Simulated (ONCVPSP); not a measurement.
# Run report: Be, pseudopotential generation

- system: beryllium (Be, Z = 4), core none, reference valence 1s2 2s2, valence charge 4.
- method: ONCV potential, PBE, scalar-relativistic, made with ONCVPSP 4.0.1

Input:
```
# ATOM AND REFERENCE CONFIGURATION
# atsym  z   nc   nv     iexc    psfile
  Be 4.00    0    2        4      upf
#
#   n    l    f
    1    0    2.00
    2    0    2.00
#
# PSEUDOPOTENTIAL AND OPTIMIZATION
# lmax
    2
#
#   l,   rc,      ep,       ncon, nbas, qcut
    0    0.85    0.00    5    8   11.40
    1    0.85    0.04    3    6   10.90
    2    0.70    0.02    5    8   12.90
#
# LOCAL POTENTIAL
# lloc, lpopt,  rc(5),   dvloc0
    4    3    0.65    2.00
#
# VANDERBILT-KLEINMAN-BYLANDER PROJECTORs
# l, nproj, debl
    0    2    3.50
    1    1    3.20
    2    3    1.90
#
# MODEL CORE CHARGE
# icmod, fcfact, rcfact
    0    0.00    0.00
#
# LOG DERIVATIVE ANALYSIS
# epsh1, epsh2, depsh
   -5.00    5.00    0.04
#
# OUTPUT GRID
# rlmax, drl
    6.00    0.01
#
# TEST CONFIGURATIONS
# ncnf
    4
# nvcnf
#   n    l    f
    2
    1    0    2.00
    2    0    1.00
#
    2
    1    0    2.00
    2    0    0.00
#
    2
    1    0    2.00
    2    0    1.50
#
    3
    1    0    2.00
    2    0    1.00
    2    1    1.00
#
```

Command:
```bash
oncvpsp.x < Be.dat > Be.out
```

Output (extracts):
```
ONCVPSP  (Optimized Norm-Conservinng Vanderbilt PSeudopotential)
scalar-relativistic version 4.0.1

#   n    l    f        energy (Ha)
    1    0    2.00    -3.9032592E+00
    2    0    2.00    -2.0615309E-01

Reference configufation results
  iterations    23
  all-electron total energy (Ha)   -1.46328711D+01

Begin loop to  construct optimized pseudo wave functions
and semi-local pseudopoentials for all angular momenta

Calculating optimized projector #   1

 for l=   0

    Fraction of norm inside rc  0.935443
    Optimizing pswf for qcut=  11.39 a_B^-1,  ecut=  64.86 Ha
    Residual kinetic energy error=  3.02D-03 Ha

    Energy error per electron        Cutoff
         Ha          eV             Ha
         0.01000     0.27211       56.14
         0.00100     0.02721      112.57
         0.00010     0.00272      218.97
         0.00001     0.00027      250.05

Calculating optimized projector #   2

 for l=   0

    Fraction of norm inside rc  0.023687
    Optimizing pswf for qcut=  11.39 a_B^-1,  ecut=  64.86 Ha
    Residual kinetic energy error=  3.88D-04 Ha

    Energy error per electron        Cutoff
         Ha          eV             Ha
         0.01000     0.27211       37.62
         0.00100     0.02721       57.40
         0.00010     0.00272       92.73
         0.00001     0.00027      223.77

   Wellstate for l =  1  n =  2
     eigenvalue =   0.0400
     asymptotic potential =   0.5400
     half-point radius =  3.6291

Calculating optimized projector #   1

 for l=   1

    Fraction of norm inside rc  0.052267
    Optimizing pswf for qcut=  10.90 a_B^-1,  ecut=  59.39 Ha
    Residual kinetic energy error=  9.00D-06 Ha

    Energy error per electron        Cutoff
         Ha          eV             Ha
         0.01000     0.27211       11.17
         0.00100     0.02721       24.71
         0.00010     0.00272       41.11
         0.00001     0.00027       58.51

   Wellstate for l =  2  n =  3
     eigenvalue =   0.0200
     asymptotic potential =   0.5200
     half-point radius = 86.3959

   Wellstate for l =  2  n =  4
     eigenvalue =   1.9200
     asymptotic potential =   2.4200
     half-point radius =  3.4587

   Wellstate for l =  2  n =  5
     eigenvalue =   3.8200
     asymptotic potential =   4.3200
     half-point radius =  3.2033

Calculating optimized projector #   1

 for l=   2

    Fraction of norm inside rc  0.000000
    Optimizing pswf for qcut=  12.92 a_B^-1,  ecut=  83.44 Ha
    Residual kinetic energy error=  3.44D-04 Ha

    Energy error per electron        Cutoff
         Ha          eV             Ha
         0.01000     0.27211        0.00
         0.00100     0.02721        0.11

Calculating optimized projector #   2

 for l=   2

    Fraction of norm inside rc  0.002937
    Optimizing pswf for qcut=  12.92 a_B^-1,  ecut=  83.44 Ha
    Residual kinetic energy error=  3.78D-06 Ha

    Energy error per electron        Cutoff
         Ha          eV             Ha
         0.01000     0.27211        5.84
         0.00100     0.02721       13.02
         0.00010     0.00272       26.51
         0.00001     0.00027       66.93

Calculating optimized projector #   3

 for l=   2

    Fraction of norm inside rc  0.007740
    Optimizing pswf for qcut=  12.92 a_B^-1,  ecut=  83.44 Ha

optimize: ERROR ps0norm > uunorm, code will stop
```

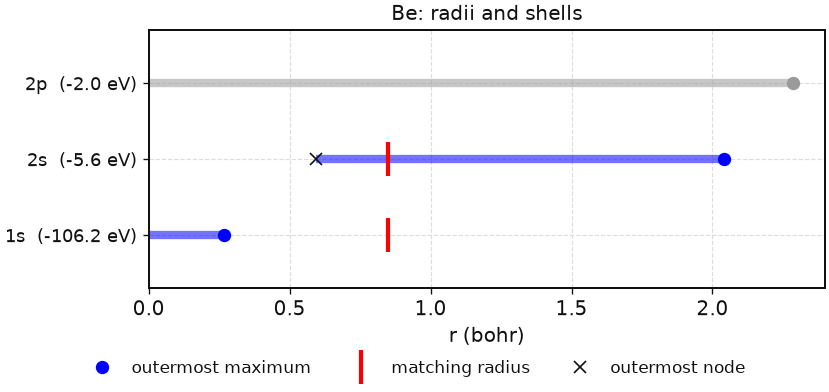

**Figure 1.** Outer shells of the all-electron reference atom: each bar runs from the outermost node (or the nucleus) to the outermost maximum of u(r); the tick is the radius chosen for the pseudo-wave. Shells without a tick have no pseudo-wave of their own. Levels, nodes and maxima are from ld1.x, scalar-relativistic.

- Radii against the shells: 1s: 0.85 bohr, outside the maximum; 2s: 0.85 bohr, between node and maximum.

What the run reported:

```tsv
quantity	value
outcome	ended with an error
hardware	1 CPU thread, shared host
wall time	3.5 s
```

Diagnosis:

The generator stopped with the message “optimize: ERROR ps0norm > uunorm, code will stop”. In words: the continuity conditions at rc already need more norm inside rc than the all-electron wave has, so norm conservation cannot be met. It was at work on the d channel when it stopped.
